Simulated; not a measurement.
# Chromium, beta-Sn type under revPBE: from relaxation to bulk modulus, part 2 of 2

The plan for chromium in the beta-Sn type structure: relax it, solve it on a dense k-mesh, then scale the cell to 7 volumes from 88 to 112 % of the relaxed one and try a fit of the equation of state. The start is antiferromagnetic (alternate layers). The k-meshes are 14×14×10 for the relaxation; 24×24×13 for the dense run; 17×17×9 for the volumes.

DFT, revPBE, plane waves (420 eV) with PAW, scalar-relativistic. Earlier steps stand in the parts before.

### Step 3. Single point on a dense mesh

Contents of input.yaml:

```yaml
crystal:
  lattice:
    - [-1.7405083105, 1.7403958694, 1.2013602475]
    - [1.7403958694, -1.7405083105, 1.2013602475]
    - [2.85728536, 2.85728536, -1.2015661836]
  atoms:
    - { symbol: Cr, position: [0.9999690298, 3.09702e-05, 1.0], spin: 1.5 }
    - { symbol: Cr, position: [0.7500309702, 0.2499690298, 0.5], spin: -1.5 }
hamiltonian:
  xc: revpbe
  pseudopotentials:
    kind: paw
    paw:
      Cr: "pseudopotentials/Cr.paw"
basis:
  ecutwfc: 420
  fft_grid_basis: typed
kpoints:
  mp_grid: { grid: [24, 24, 13], shift: [0, 0, 0] }
magnetization:
  spin_polarized: true
scf:
  occupations: { method: fermi_dirac, width: 0.05 }
```

Launch:

```bash
> dft run input.yaml --threads 2 --pin off --max-ram 5120MiB --backend cpu --events-out ev --progress --plain --runs-dir out
```

Output (excerpt; [...] marks lines left out):

```text
Warning: RAYON_NUM_THREADS=2 ignored (pool sized by the plan → 2); use --threads N
[...]
Pseudopotentials: kind: paw
Pseudopotential: Cr, paw, valence charge 14, recommended cutoff 420 eV (normal), <dir>
Functional definition: revPBE
[...]
Crystal: 2 atoms, lattice volume = 23.897 Å³
Basis set: ecut = 420 eV, 457 PW (Γ)
Bands: 20, of which v1, the nominal top of the filled ones, is band 14 counted from 1 (13 counted from 0)
Symmetry: 2 space group operations
Space group: C2 (ITA 5), of the structure as read, at distance tolerance 2.9e-5 Å
[...]
WARN: the starting moments were not kept: the SCF closed with an absolute magnetisation of 1.6e-6 μB, where they sum to 3 μB in size (2 sites). That is at most 0.1 of that sum. Measured as dr2_m measures the in/out step, that magnetisation stands 1.0e-12 eV from none, at or under the [...]
SCF converged after 12 iterations
Magnetization: 0.0000 μB (14.0000 up, 14.0000 down)
Absolute magnetization: 0.0000 μB (∫|ρ↑−ρ↓|, with the PAW one-centre terms)
Spin contamination: 0.0000 ħ² per cell (⟨S²⟩ above its minimum at these occupations)
Per-site moments (μB) at R_I (Å): [(-6.521519818994838e-7, 0.9911222063580554), (6.560213049240977e-7, 0.9911222063580554)]
Free energy (F): -6761.499821 eV
[...]
E sigma→0 (E₀):  -6761.492948 eV
Entropy (-TS):   -0.013746 eV (-6.873 meV/atom)
Fermi energy:    18.613393 eV
[...]
--- Band table (eV; the first three rows and the last of 3914) ---
[... band rows left out ...]
[...]
```

Run time: 7 min. Hardware: 2 threads of Arm Neoverse V1, shared host; peak memory 2.6 GiB.

### Step 4. At 88 % of the relaxed volume

Contents of input.yaml:

```yaml
crystal:
  lattice:
    - [-1.6679012161, 1.6677934656, 1.1512442691]
    - [1.6677934656, -1.6679012161, 1.1512442691]
    - [2.7380907622, 2.7380907622, -1.1514416143]
  atoms:
    - { symbol: Cr, position: [0.9999690298, 3.09702e-05, 1.0], spin: 1.5 }
    - { symbol: Cr, position: [0.7500309702, 0.2499690298, 0.5], spin: -1.5 }
hamiltonian:
  xc: revpbe
  pseudopotentials:
    kind: paw
    paw:
      Cr: "pseudopotentials/Cr.paw"
basis:
  ecutwfc: 420
  fft_grid_basis: typed
kpoints:
  mp_grid: { grid: [17, 17, 9], shift: [0, 0, 0] }
magnetization:
  spin_polarized: true
scf:
  occupations: { method: fermi_dirac, width: 0.05 }
  lower_state_search: "off"
output:
  stress: true
```

Launch:

```bash
> dft run input.yaml --threads 2 --pin off --max-ram 5120MiB --backend cpu --events-out ev --progress --plain --runs-dir out
```

Output (excerpt; [...] marks lines left out):

```text
Warning: RAYON_NUM_THREADS=2 ignored (pool sized by the plan → 2); use --threads N
[...]
[... 3 set-up lines as earlier in the session ...]
[...]
Crystal: 2 atoms, lattice volume = 21.029 Å³
Basis set: ecut = 420 eV, 409 PW (Γ)
Bands: 20, of which v1, the nominal top of the filled ones, is band 14 counted from 1 (13 counted from 0)
[... 1 set-up line as earlier in the session ...]
Space group: C2 (ITA 5), of the structure as read, at distance tolerance 2.8e-5 Å
[...]
WARN: the starting moments were not kept: the SCF closed with an absolute magnetisation of 1.1e-5 μB, where they sum to 3 μB in size (2 sites). That is at most 0.1 of that sum. Measured as dr2_m measures the in/out step, that magnetisation stands 5.0e-11 eV from none, at or under the [...]
SCF converged after 20 iterations
Magnetization: 0.0000 μB (14.0000 up, 14.0000 down)
Absolute magnetization: 0.0000 μB (∫|ρ↑−ρ↓|, with the PAW one-centre terms)
Spin contamination: 0.0000 ħ² per cell (⟨S²⟩ above its minimum at these occupations)
Per-site moments (μB) at R_I (Å): [(-4.569441325513616e-6, 0.9497765240875082), (4.594536999715168e-6, 0.9497765240875082)]
Free energy (F): -6761.187541 eV
[...]
E sigma→0 (E₀):  -6761.181318 eV
Entropy (-TS):   -0.012445 eV (-6.222 meV/atom)
Fermi energy:    21.587198 eV
[...]
--- Stress (GPa, compression-positive) ---
       38.986663       0.839511       0.001179
        0.839511      38.986663       0.001179
        0.001179       0.001179      38.682124
  P = ⅓ Tr σ = 38.8852 GPa (388.852 kbar)
```

Wall time 75 s (2 threads of Arm Neoverse V1, shared host); peak memory 0.81 GiB.

### Step 5. At 92 % of the relaxed volume

Edit input.yaml of step 4 so:

```diff
@@ -2,5 +2,5 @@
   lattice:
-    - [-1.6679012161, 1.6677934656, 1.1512442691]
-    - [1.6677934656, -1.6679012161, 1.1512442691]
-    - [2.7380907622, 2.7380907622, -1.1514416143]
+    - [-1.6927989347, 1.6926895758, 1.168429553]
+    - [1.6926895758, -1.6927989347, 1.168429553]
+    - [2.7789638144, 2.7789638144, -1.1686298441]
   atoms:
```

Launch:

```bash
> dft run input.yaml --threads 2 --pin off --max-ram 5120MiB --backend cpu --events-out ev --progress --plain --runs-dir out
```

Output (excerpt; [...] marks lines left out):

```text
Warning: RAYON_NUM_THREADS=2 ignored (pool sized by the plan → 2); use --threads N
[...]
[... 3 set-up lines as earlier in the session ...]
[...]
Crystal: 2 atoms, lattice volume = 21.985 Å³
Basis set: ecut = 420 eV, 427 PW (Γ)
Bands: 20, of which v1, the nominal top of the filled ones, is band 14 counted from 1 (13 counted from 0)
[... 2 set-up lines as earlier in the session ...]
[...]
WARN: the starting moments were not kept: the SCF closed with an absolute magnetisation of 2.1e-6 μB, where they sum to 3 μB in size (2 sites). That is at most 0.1 of that sum. Measured as dr2_m measures the in/out step, that magnetisation stands 1.2e-12 eV from none, at or under the [...]
Magnetization: -0.0000 μB (14.0000 up, 14.0000 down)
Absolute magnetization: 0.0000 μB (∫|ρ↑−ρ↓|, with the PAW one-centre terms)
Spin contamination: 0.0000 ħ² per cell (⟨S²⟩ above its minimum at these occupations)
Per-site moments (μB) at R_I (Å): [(1.0347451484239272e-7, 0.9639543833360558), (-1.8683872066358137e-7, 0.9639543833360558)]
Free energy (F): -6761.370970 eV
[...]
E sigma→0 (E₀):  -6761.364514 eV
Entropy (-TS):   -0.012913 eV (-6.456 meV/atom)
Fermi energy:    20.509031 eV
[...]
--- Stress (GPa, compression-positive) ---
       23.186964       0.517719      -0.001892
        0.517719      23.186964      -0.001892
       -0.001892      -0.001892      23.106569
  P = ⅓ Tr σ = 23.1602 GPa (231.602 kbar)
```

Run time: 83 s. Hardware: 2 threads of Arm Neoverse V1, shared host; peak memory 0.83 GiB.

### Step 6. At 96 % of the relaxed volume

Edit input.yaml of step 5 so:

```diff
@@ -2,5 +2,5 @@
   lattice:
-    - [-1.6927989347, 1.6926895758, 1.168429553]
-    - [1.6926895758, -1.6927989347, 1.168429553]
-    - [2.7789638144, 2.7789638144, -1.1686298441]
+    - [-1.7169850443, 1.7168741229, 1.1851236592]
+    - [1.7168741229, -1.7169850443, 1.1851236592]
+    - [2.8186686618, 2.8186686618, -1.185326812]
   atoms:
```

Launch:

```bash
> dft run input.yaml --threads 2 --pin off --max-ram 5120MiB --backend cpu --events-out ev --progress --plain --runs-dir out
```

Output (excerpt; [...] marks lines left out):

```text
Warning: RAYON_NUM_THREADS=2 ignored (pool sized by the plan → 2); use --threads N
[...]
[... 3 set-up lines as earlier in the session ...]
[...]
Crystal: 2 atoms, lattice volume = 22.941 Å³
Basis set: ecut = 420 eV, 439 PW (Γ)
Bands: 20, of which v1, the nominal top of the filled ones, is band 14 counted from 1 (13 counted from 0)
[... 2 set-up lines as earlier in the session ...]
[...]
WARN: the starting moments were not kept: the SCF closed with an absolute magnetisation of 2.2e-5 μB, where they sum to 3 μB in size (2 sites). That is at most 0.1 of that sum. Measured as dr2_m measures the in/out step, that magnetisation stands 2.3e-10 eV from none, at or under the [...]
Magnetization: -0.0000 μB (14.0000 up, 14.0000 down)
Absolute magnetization: 0.0000 μB (∫|ρ↑−ρ↓|, with the PAW one-centre terms)
Spin contamination: 0.0000 ħ² per cell (⟨S²⟩ above its minimum at these occupations)
Per-site moments (μB) at R_I (Å): [(1.0042047225866465e-5, 0.9777270209812186), (-1.0042179250792616e-5, 0.9777270209812186)]
Free energy (F): -6761.469724 eV
[...]
E sigma→0 (E₀):  -6761.463088 eV
Entropy (-TS):   -0.013273 eV (-6.637 meV/atom)
Fermi energy:    19.518324 eV
[...]
--- Stress (GPa, compression-positive) ---
       10.363338       0.220385       0.002486
        0.220385      10.363338       0.002486
        0.002486       0.002486      10.440822
  P = ⅓ Tr σ = 10.3892 GPa (103.892 kbar)
```

Run time: 84 s. Hardware: 2 threads of Arm Neoverse V1, shared host; peak memory 0.84 GiB.

### Step 7. At 100 % of the relaxed volume

Edit input.yaml of step 6 so:

```diff
@@ -2,5 +2,5 @@
   lattice:
-    - [-1.7169850443, 1.7168741229, 1.1851236592]
-    - [1.7168741229, -1.7169850443, 1.1851236592]
-    - [2.8186686618, 2.8186686618, -1.185326812]
+    - [-1.7405083105, 1.7403958694, 1.2013602475]
+    - [1.7403958694, -1.7405083105, 1.2013602475]
+    - [2.85728536, 2.85728536, -1.2015661836]
   atoms:
@@ -26 +26,5 @@
   stress: true
+  write_density: true
+  write_potential: true
+  elf: true
+  volumetric_format: npy
```

Launch:

```bash
> dft run input.yaml --threads 2 --pin off --max-ram 5120MiB --backend cpu --events-out ev --progress --plain --runs-dir out
```

Output (excerpt; [...] marks lines left out):

```text
Warning: RAYON_NUM_THREADS=2 ignored (pool sized by the plan → 2); use --threads N
[...]
[... 3 set-up lines as earlier in the session ...]
[...]
Crystal: 2 atoms, lattice volume = 23.897 Å³
Basis set: ecut = 420 eV, 457 PW (Γ)
Bands: 20, of which v1, the nominal top of the filled ones, is band 14 counted from 1 (13 counted from 0)
[... 2 set-up lines as earlier in the session ...]
[...]
WARN: the starting moments were not kept: the SCF closed with an absolute magnetisation of 1.5e-5 μB, where they sum to 3 μB in size (2 sites). That is at most 0.1 of that sum. Measured as dr2_m measures the in/out step, that magnetisation stands 1.1e-10 eV from none, at or under the [...]
Spin contamination: 0.0000 ħ² per cell (⟨S²⟩ above its minimum at these occupations)
Per-site moments (μB) at R_I (Å): [(7.5314943217125155e-6, 0.9911222063580554), (-6.47085016187046e-6, 0.9911222063580554)]
Free energy (F): -6761.499634 eV
[...]
E sigma→0 (E₀):  -6761.492835 eV
Entropy (-TS):   -0.013597 eV (-6.799 meV/atom)
Fermi energy:    18.606243 eV
[...]
--- Stress (GPa, compression-positive) ---
       -0.067952      -0.037680       0.007032
       -0.037680      -0.067952       0.007032
        0.007032       0.007032       0.139972
  P = ⅓ Tr σ = 0.0014 GPa (0.014 kbar)
--- Band table (eV; the first three rows and the last of 1386) ---
[... band rows left out ...]
[...]
```

Run time: 2.1 min. Hardware: 2 threads of Arm Neoverse V1, shared host; peak memory 0.86 GiB.

Axes a, b and c in the maps are those of this run's conventional cell (a, b, c = 2.403, 4.923, 8.081 Å).

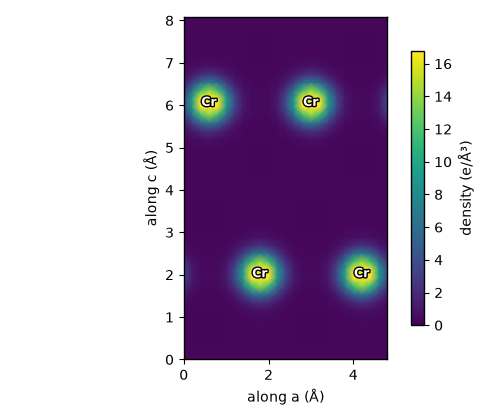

Density in a lattice plane of the grid's cell (edges 2.40 and 8.08 Å, at 0.250 of the third edge), which holds Cr. Only atoms in the plane are labelled; the density scale stops at 16.76 e/Å³. It is the smooth density of the valence electrons, not physical close to the nuclei.

### Step 8. At 104 % of the relaxed volume

Edit input.yaml of step 7 so:

```diff
@@ -2,5 +2,5 @@
   lattice:
-    - [-1.7405083105, 1.7403958694, 1.2013602475]
-    - [1.7403958694, -1.7405083105, 1.2013602475]
-    - [2.85728536, 2.85728536, -1.2015661836]
+    - [-1.7634123622, 1.7632984415, 1.2171694321]
+    - [1.7632984415, -1.7634123622, 1.2171694321]
+    - [2.8948855318, 2.8948855318, -1.2173780782]
   atoms:
```

Launch:

```bash
> dft run input.yaml --threads 2 --pin off --max-ram 5120MiB --backend cpu --events-out ev --progress --plain --runs-dir out
```

Output (excerpt; [...] marks lines left out):

```text
Warning: RAYON_NUM_THREADS=2 ignored (pool sized by the plan → 2); use --threads N
[...]
[... 3 set-up lines as earlier in the session ...]
[...]
Crystal: 2 atoms, lattice volume = 24.853 Å³
Basis set: ecut = 420 eV, 481 PW (Γ)
Bands: 20, of which v1, the nominal top of the filled ones, is band 14 counted from 1 (13 counted from 0)
[... 2 set-up lines as earlier in the session ...]
[...]
WARN: the starting moments were not kept: the SCF closed with an absolute magnetisation of 2.7e-6 μB, where they sum to 3 μB in size (2 sites). That is at most 0.1 of that sum. Measured as dr2_m measures the in/out step, that magnetisation stands 3.5e-12 eV from none, at or under the [...]
Spin contamination: 0.0000 ħ² per cell (⟨S²⟩ above its minimum at these occupations)
Per-site moments (μB) at R_I (Å): [(1.494110283314525e-6, 1.0041647836816163), (-5.850920609270349e-7, 1.0041647836816163)]
Free energy (F): -6761.473553 eV
[...]
E sigma→0 (E₀):  -6761.466576 eV
Entropy (-TS):   -0.013955 eV (-6.977 meV/atom)
Fermi energy:    17.763999 eV
[...]
--- Stress (GPa, compression-positive) ---
       -8.547013      -0.260688       0.009284
       -0.260688      -8.547013       0.009284
        0.009284       0.009284      -8.239768
  P = ⅓ Tr σ = -8.4446 GPa (-84.446 kbar)
--- Band table (eV; the first three rows and the last of 1386) ---
[... band rows left out ...]
[...]
```

It took 2.2 min on 2 threads of Arm Neoverse V1, shared host; peak memory 0.88 GiB.

### Step 9. At 108 % of the relaxed volume

Edit input.yaml of step 8 so:

```diff
@@ -2,5 +2,5 @@
   lattice:
-    - [-1.7634123622, 1.7632984415, 1.2171694321]
-    - [1.7632984415, -1.7634123622, 1.2171694321]
-    - [2.8948855318, 2.8948855318, -1.2173780782]
+    - [-1.7857364076, 1.7856210446, 1.2325782759]
+    - [1.7856210446, -1.7857364076, 1.2325782759]
+    - [2.931533543, 2.931533543, -1.2327895634]
   atoms:
@@ -26,5 +26 @@
   stress: true
-  write_density: true
-  write_potential: true
-  elf: true
-  volumetric_format: npy
```

Launch:

```bash
> dft run input.yaml --threads 2 --pin off --max-ram 5120MiB --backend cpu --events-out ev --progress --plain --runs-dir out
```

Output (excerpt; [...] marks lines left out):

```text
Warning: RAYON_NUM_THREADS=2 ignored (pool sized by the plan → 2); use --threads N
[...]
[... 3 set-up lines as earlier in the session ...]
[...]
Crystal: 2 atoms, lattice volume = 25.809 Å³
Basis set: ecut = 420 eV, 501 PW (Γ)
Bands: 20, of which v1, the nominal top of the filled ones, is band 14 counted from 1 (13 counted from 0)
[... 1 set-up line as earlier in the session ...]
Space group: C2 (ITA 5), of the structure as read, at distance tolerance 3.0e-5 Å
[...]
WARN: the starting moments were not kept: the SCF closed with an absolute magnetisation of 1.4e-5 μB, where they sum to 3 μB in size (2 sites). That is at most 0.1 of that sum. Measured as dr2_m measures the in/out step, that magnetisation stands 9.7e-11 eV from none, at or under the [...]
Magnetization: 0.0000 μB (14.0000 up, 14.0000 down)
Absolute magnetization: 0.0000 μB (∫|ρ↑−ρ↓|, with the PAW one-centre terms)
Spin contamination: 0.0000 ħ² per cell (⟨S²⟩ above its minimum at these occupations)
Per-site moments (μB) at R_I (Å): [(7.6172942346547064e-6, 1.0168770798444604), (-5.1812291038593995e-6, 1.0168770798444604)]
Free energy (F): -6761.401990 eV
[...]
E sigma→0 (E₀):  -6761.394807 eV
Entropy (-TS):   -0.014366 eV (-7.183 meV/atom)
Fermi energy:    16.983619 eV
[...]
--- Stress (GPa, compression-positive) ---
      -15.422603      -0.459077       0.009478
       -0.459077     -15.422603       0.009478
        0.009478       0.009478     -15.052281
  P = ⅓ Tr σ = -15.2992 GPa (-152.992 kbar)
```

Run time: 1.8 min. Hardware: 2 threads of Arm Neoverse V1, shared host; peak memory 0.9 GiB.

### Step 10. At 112 % of the relaxed volume

Edit input.yaml of step 9 so:

```diff
@@ -2,5 +2,5 @@
   lattice:
-    - [-1.7857364076, 1.7856210446, 1.2325782759]
-    - [1.7856210446, -1.7857364076, 1.2325782759]
-    - [2.931533543, 2.931533543, -1.2327895634]
+    - [-1.8075158273, 1.8073990573, 1.2476111999]
+    - [1.8073990573, -1.8075158273, 1.2476111999]
+    - [2.9672874758, 2.9672874758, -1.2478250643]
   atoms:
```

Launch:

```bash
> dft run input.yaml --threads 2 --pin off --max-ram 5120MiB --backend cpu --events-out ev --progress --plain --runs-dir out
```

Output (excerpt; [...] marks lines left out):

```text
Warning: RAYON_NUM_THREADS=2 ignored (pool sized by the plan → 2); use --threads N
[...]
[... 3 set-up lines as earlier in the session ...]
[...]
Crystal: 2 atoms, lattice volume = 26.764 Å³
Basis set: ecut = 420 eV, 527 PW (Γ)
Bands: 20, of which v1, the nominal top of the filled ones, is band 14 counted from 1 (13 counted from 0)
[... 2 set-up lines as earlier in the session ...]
[...]
WARN: the starting moments were not kept: the SCF closed with an absolute magnetisation of 5.2e-6 μB, where they sum to 3 μB in size (2 sites). That is at most 0.1 of that sum. Measured as dr2_m measures the in/out step, that magnetisation stands 1.1e-11 eV from none, at or under the [...]
SCF converged after 27 iterations
Magnetization: 0.0000 μB (14.0000 up, 14.0000 down)
Absolute magnetization: 0.0000 μB (∫|ρ↑−ρ↓|, with the PAW one-centre terms)
Spin contamination: 0.0000 ħ² per cell (⟨S²⟩ above its minimum at these occupations)
Per-site moments (μB) at R_I (Å): [(-1.436931986973735e-6, 1.029279242171621), (2.2163704725520958e-6, 1.029279242171621)]
Free energy (F): -6761.293561 eV
[...]
E sigma→0 (E₀):  -6761.286148 eV
Entropy (-TS):   -0.014826 eV (-7.413 meV/atom)
Fermi energy:    16.258326 eV
[...]
--- Stress (GPa, compression-positive) ---
      -20.979632      -0.639586       0.008771
       -0.639586     -20.979632       0.008771
        0.008771       0.008771     -20.578601
  P = ⅓ Tr σ = -20.8460 GPa (-208.460 kbar)
```

It took 2.1 min on 2 threads of Arm Neoverse V1, shared host; peak memory 0.92 GiB.

### Step 11. The equation of state

The cell was scaled evenly, with its shape and the fractional positions fixed.

| V (Å³/atom) | E − E₀ (meV/atom) | P from the stress (GPa) | P from the fit (GPa) |
| --- | --- | --- | --- |
| 10.515 | 155.7 | 38.89 | 38.89 |
| 10.993 | 64.1 | 23.16 | 23.11 |
| 11.470 | 14.8 | 10.39 | 10.34 |
| 11.948 | 0.0 | 0.00 | -0.03 |
| 12.426 | 13.1 | -8.44 | -8.46 |
| 12.904 | 49.0 | -15.30 | -15.34 |
| 13.382 | 103.3 | -20.85 | -20.94 |

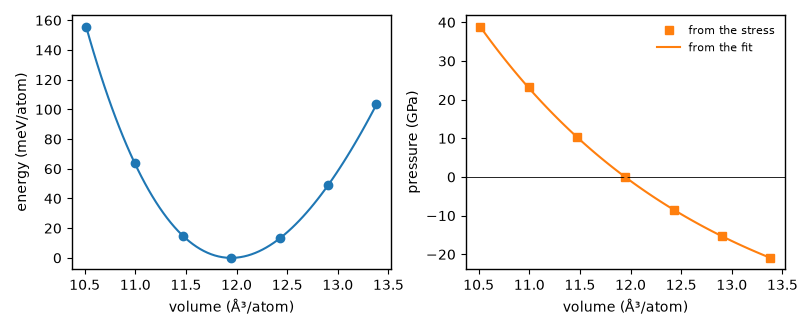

Energy and pressure against volume; the lines are the Birch-Murnaghan fit.

Fit (Birch-Murnaghan, third order): V₀ = 11.947 Å³/atom, B₀ = 233 GPa, B₀′ = 4.2, largest residual 0.04 meV/atom.

### Step 12. Outcome

What follows sums up all 2 parts.

```
                          quantity                                  value
    space group (spins left aside)                          Fddd (No. 70)
                 conventional cell  a = 2.403 Å, b = 4.923 Å, c = 8.081 Å
                            volume                         11.948 Å³/atom
                 shortest distance                                2.403 Å
                   gap on the mesh           none (levels filled in part)
                    magnetic state                           non-magnetic
relative to bcc, antiferromagnetic                          +221 meV/atom
                       V₀, B₀, B₀′           11.947 Å³/atom, 233 GPa, 4.2
```

In words: From the guessed start the volume shrank by 5.1 % in 19 steps. The cell has left its prototype: it ends as Fddd. What follows belongs to that structure, not to the type named at the start. The mesh has less symmetry than the lattice, which may have let the distortion in. It lies 221 meV/atom above the element's reference form at the same level (bcc, antiferromagnetic, from a run of its own); part of this is magnetic energy, as this run has no moments. The moments die out: the run ends non-magnetic. No gap shows: it is a metal or semimetal at this level. B₀ comes out at 233 GPa; letting shape and positions relax at each volume could only lower it.
